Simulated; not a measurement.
## Ligand exchange: C2H3F + MgH(SH) → C2H4S + MgHF

Gas-phase species: C2H3F `C=CF`, singlet; MgH(SH), singlet; C2H4S `C=CS`, singlet; MgHF `[F][MgH]`, singlet. The partners trade F for SH: C–F and Mg–SH bonds give way to C–SH and Mg–F.

Shapes, held fixed at every level: PBE0-D4/def2-TZVP. Flexible molecules stand in one conformer, not always the lowest. Programs: an electronic-structure code. Electronic energies: no zero-point or thermal term.

| level | kind | ΔE (kJ/mol) | less CCSD(T)/def2-TZVPP |
| --- | --- | --- | --- |
| HF/def2-TZVPP | Hartree–Fock | -57.4 | +18.2 |
| r2SCAN-D4/def2-TZVPP | meta-GGA | -74.4 | +1.2 |
| B3LYP-D4/def2-TZVPP | global hybrid | -78.5 | -2.9 |
| PBE0-D4/def2-TZVPP | global hybrid | -71.5 | +4.1 |
| B2PLYP/def2-TZVPP | double hybrid | -79.5 | -3.9 |
| MP2/def2-TZVPP | perturbation theory | -88.2 | -12.6 |
| CCSD/def2-TZVPP | coupled cluster or CI | -73.9 | +1.7 |
| CCSD(T)/def2-TZVPP | coupled cluster or CI | -75.6 | 0.0 |

The highest level, CCSD(T)/def2-TZVPP, gives ΔE = -75.6 kJ/mol; the levels span -88.2 to -57.4. The column of differences is taken from that level and isn't an error. No measured value is set beside it here. Outer-core shells of Mg are correlated, in sets that cover them unevenly. Sets without diffuse functions underbind ionic bonds of s-block metals.

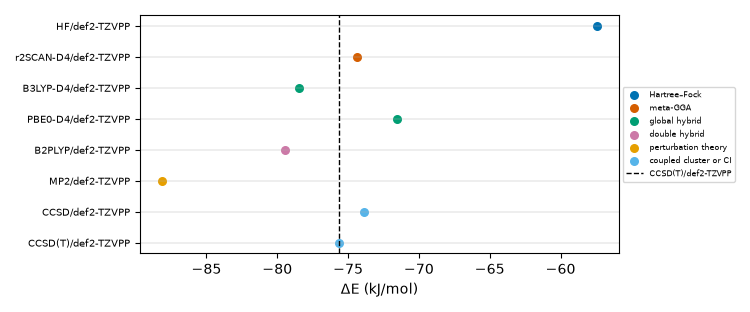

The values of the table, level by level.

Cost: 23 timed runs behind this (inputs of 3 to 7 atoms) took 0.35 to 30 s of wall time each (median 1.4 s), on 2 threads of AMD EPYC 7R13 (where recorded). For example: PBE0-D4/def2-TZVPP single point (4 runs, 3 to 7 atoms), 0.35 to 1.4 s each; PBE0-D4/def2-TZVP vibrational analysis (3 runs, 3 to 6 atoms), 5.5 to 30 s each. This isn't a like-for-like benchmark. Some hosts were shared, so the times are rough. The program was a development build.
